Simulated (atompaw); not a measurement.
## Pseudopotential generation for Pt

System: platinum (Pt, Z = 78), core [Kr] 4d10 4f14 5s2, reference valence 5p6 5d9 6s1 6p0, valence charge 16.
Method: PAW (atompaw) potential, PBE, scalar-relativistic, made with atompaw 4.2.0.5.

**Input**
```
Pt 78
GGA-PBE scalarrelativistic loggrid 2001 logderivrange -6 5 276
6 6 5 4 0 0
6 0 1
6 1 0
5 2 9
0 0 0
c
c
c
c
c
v
c
c
c
v
v
c
c
v
c
2
2.00 1.75 1.60 1.30
y
2.96
n
n
y
0.95
n
custom polynom2 7 10 vanderbiltortho sinc
3 0.5 troulliermartins
1.95
1.95
1.50
2.00
2.00
1.40
```

The lines that ask for output files, and the closing END, are left off the end of the input.

Hardware: 1 CPU thread, shared host.

Run as:
```bash
atompaw < Pt.input > Pt.log
```

**The program's output**
```
 Completed calculations for Pt (AE)

 Exchange-correlation type: GGA, Perdew-Burke-Ernzerhof

 Radial integration grid is logarithmic
 r0 =   8.7953405E-05 h =   6.8603656E-03   n =      2001 rmax =   8.0000000E+01

 Scalar relativistic calculation

 AEatom converged in  35 iterations
   nz     =  78.00
   delta  =       3.254769480969E-17

 All Electron Orbital energies:
  n  l      occupancy      energy
  1  0      2.0000000E+00 -5.7651798E+03
  2  0      2.0000000E+00 -1.0127710E+03
  3  0      2.0000000E+00 -2.3789278E+02
  4  0      2.0000000E+00 -5.1120194E+01
  5  0      2.0000000E+00 -7.4835874E+00
  6  0      1.0000000E+00 -4.1595531E-01
  2  1      6.0000000E+00 -8.7757775E+02
  3  1      6.0000000E+00 -1.9853048E+02
  4  1      6.0000000E+00 -3.8214525E+01
  5  1      6.0000000E+00 -4.1173083E+00
  6  1      0.0000000E+00 -6.1742554E-02
  3  2      1.0000000E+01 -1.5588822E+02
  4  2      1.0000000E+01 -2.2551843E+01
  5  2      9.0000000E+00 -4.5137763E-01
  4  3      1.4000000E+01 -5.1505837E+00

 Total energy
   Total                    :   -36827.03220395936660

 ---
 Completed calculations for Pt (SC)

 Exchange-correlation type: GGA, Perdew-Burke-Ernzerhof

 Radial integration grid is logarithmic
 r0 =   8.7953405E-05 h =   6.8603656E-03   n =      2001 rmax =   8.0000000E+01

 Scalar relativistic calculation

 SCatom converged in   1 iterations
   nz     =  78.00
   delta  =       5.630574649762E-17

 Valence Electron Orbital energies:
  n  l      occupancy      energy
   6  0      1.0000000E+00 -4.1595531E-01
   5  1      6.0000000E+00 -4.1173083E+00
   6  1      0.0000000E+00 -6.1742554E-02
   5  2      9.0000000E+00 -4.5137763E-01

 Total energy
   Total                    :   -36827.03220395505195
   Valence                  :     -857.74573559483497

 PAW parameters:
       lmax =            2
         rc =    2.0096642461546415
        irc =         1464
   rc_shape =    1.7519928630350505
    rc_vloc =    1.6024993171444299
    rc_core =    1.3043971428522863
   Vloc: Norm-conserving Troullier-Martins with l= 3;e=   5.0000E-01
   Projector type: improved polynomial pseudization + Vanderbilt ortho.
   Sinc^2 compensation charge shape zeroed at   1.7520E+00

 Number of basis functions     6
 No.   n  nodes  l      Energy         Cp coeff         Occ
  1    6    5    0   -0.4159553E+00  0.1772786E+02  0.1000000E+01
  2  999    6    0    0.2960000E+01  0.1388857E+01  0.0000000E+00
  3    5    3    1   -0.4117308E+01  0.5249531E+00  0.6000000E+01
  4    6    4    1   -0.6174255E-01  0.2846698E+02  0.0000000E+00
  5    5    2    2   -0.4513776E+00 -0.1669230E+02  0.9000000E+01
  6  999    3    2    0.9500000E+00  0.7888678E-01  0.0000000E+00

 Eigenvalues of overlap operator (in the basis of projectors):
    1        8.80745570E-02
    2        1.09335348E+00
    3        1.15037860E+00
    4        9.96870149E+01
    5        2.11074828E+03
    6        2.22775094E+06

 Orbital leakage outside PAW augmentation regions
   orb  is_core?  %out_of_sphere
   1 0    T           0.00
   2 0    T           0.00
   3 0    T          -0.00
   4 0    T           0.00
   5 0    T           0.46
   6 0    F          81.01
   2 1    T          -0.00
   3 1    T           0.00
   4 1    T           0.00
   5 1    F           2.38
   6 1    F          96.92
   3 2    T           0.00
   4 2    T           0.00
   5 2    F          27.00
   4 3    T           0.03

 Summary of PAW energies
   Total valence energy     :   -857.73664296141294
   Smooth energy            :     43.94317209945434
   One center               :   -901.67981506086733
   Smooth kinetic           :     48.11684149574934
   Vloc energy              :    -15.34021989911801
   Smooth exch-corr         :    -21.40095962591898
   One-center xc            :   -686.95190675967751
```

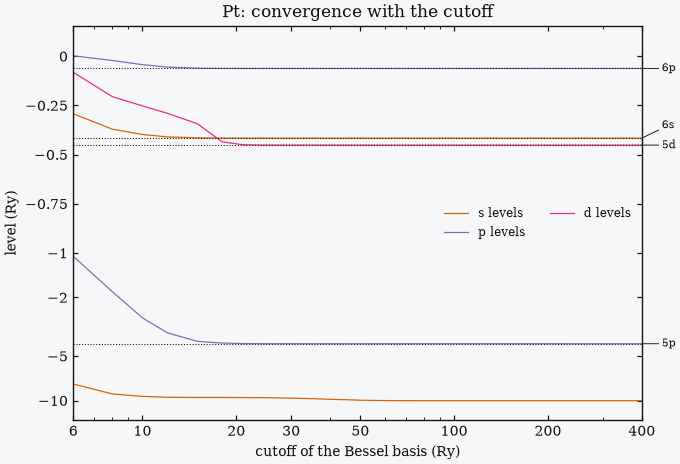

Fig. 1: The pseudo-atom Hamiltonian at the reference potential is diagonalised in spherical Bessel functions (20 bohr box) up to the cutoff. Curves: the lowest levels of each channel that holds a bound state. Dotted lines: the all-electron valence levels.

- Ghost states: ghost state below the valence levels: s at -136.2 eV. A ghost is a state of the pseudo-atom that lies below a valence level of its channel, or is bound in a channel without one, and matches no all-electron valence level; bound levels above the valence ones can be real empty states. In Ry: s -10.01.
- Onset of the ghost: the lowest s curve lies clearly below the lowest valence level of its channel already at the lowest cutoff, 6 Ry, and ends at -10.01 Ry.
- All-electron valence levels: 6s: -0.42 Ry; 5p: -4.1 Ry; 6p: -0.06 Ry; 5d: -0.45 Ry.

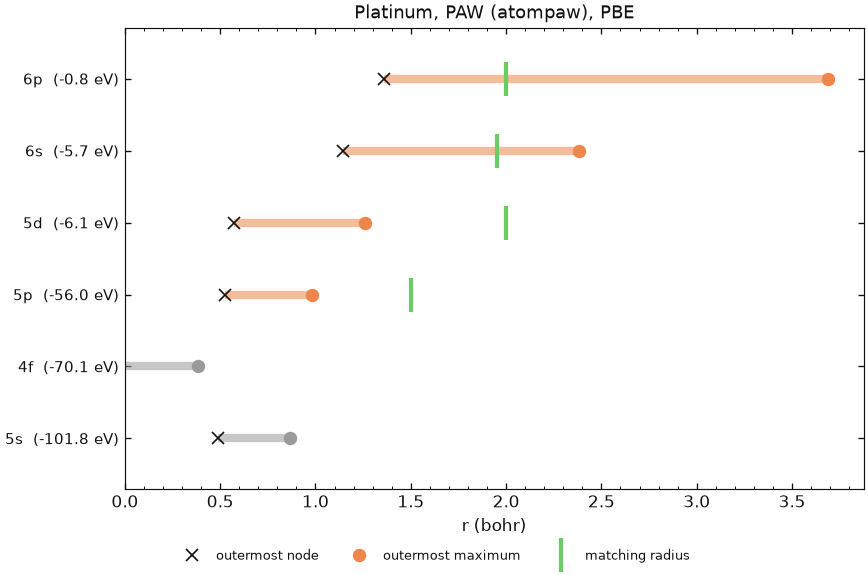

Fig. 2: Outer shells of the all-electron reference atom: each bar runs from the outermost node (or the nucleus) to the outermost maximum of u(r); the tick is the radius chosen for the pseudo-wave. Shells without a tick have no pseudo-wave of their own. Levels, nodes and maxima are from ld1.x, scalar-relativistic.

- Radii against the shells: 5p: 1.50 bohr, outside the maximum; 5d: 2.00 bohr, outside the maximum; 6s: 1.95 bohr, between node and maximum; 6p: 2.00 bohr, between node and maximum.

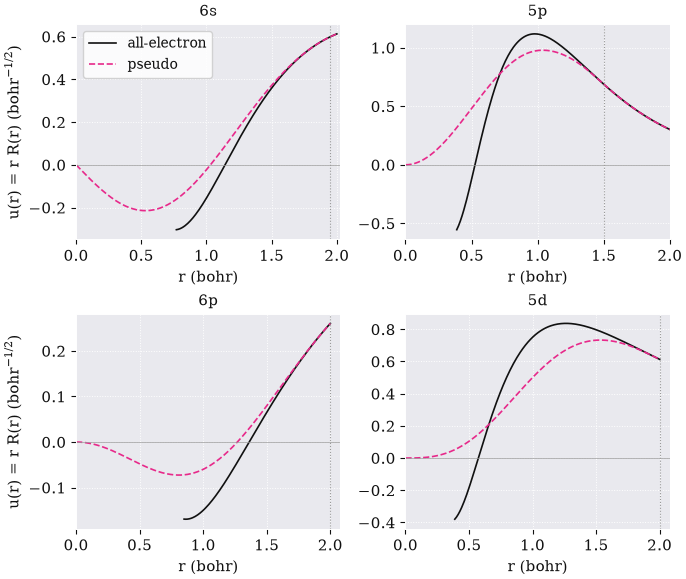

Fig. 3: All-electron valence functions (solid) with their pseudo partners (dashed). Dotted lines mark the matching radii. The innermost oscillations of some all-electron curves aren't drawn. Pseudo-waves: 6s has a node at about 1.0 bohr; 5p has no node; 6p has a node at about 1.3 bohr; 5d has no node. A node in 6p is allowed, since a lower shell of the same l is also in the valence. The node in 6s is a flaw: the lowest valence state of a channel should be nodeless.

**Results in brief**

- outcome: generated, with a ghost state
- cutoffs needed: 40 Ry and 200 Ry (the cutoffs, on a coarse ladder, from which the occupation-weighted sum of valence levels, in a spherical-Bessel basis at the reference potential, stays within 10 and 1 mRy of its value at 400 Ry); ghost states and empty shells don't enter this sum
- ghost test: ghost state below the valence levels: s at -136.2 eV (spherical-Bessel basis up to 400 Ry, 20 bohr box)
- lowest eigenvalue of the overlap operator S in a Bessel basis (separate test): 0.22 (s channel)
- overlap eigenvalues printed by atompaw (projector basis): 0.0881, 1.09, 1.15, 99.7, 2.11e+03, 2.23e+06
- share of each valence orbital outside the PAW sphere: 6s 81 %, 5p 2 %, 6p 97 %, 5d 27 %
- clearest signs, in the scattering phases, of states that the all-electron atom lacks: d near 0.0 Ry
- range over which the phases arctan(r u′/u) at the test radius agree within 0.05 rad (a looser test near the poles than one of phase shifts): s: over the whole range computed; p: up to about 1.5 Ry; d: up to about -0.0 Ry
- valence energy, all-electron and PAW: −857.7457 and −857.7366 Ry
- wall time: 6.6 s

**Notes**

The potential has a bound ghost state, so it can't be used as it stands. The largest overlap eigenvalue is huge, which shows projectors of very large norm; these can arise where the partial waves of a channel are much alike inside the sphere. The PAW valence energy misses the all-electron one by 9 mRy, where the two should agree.
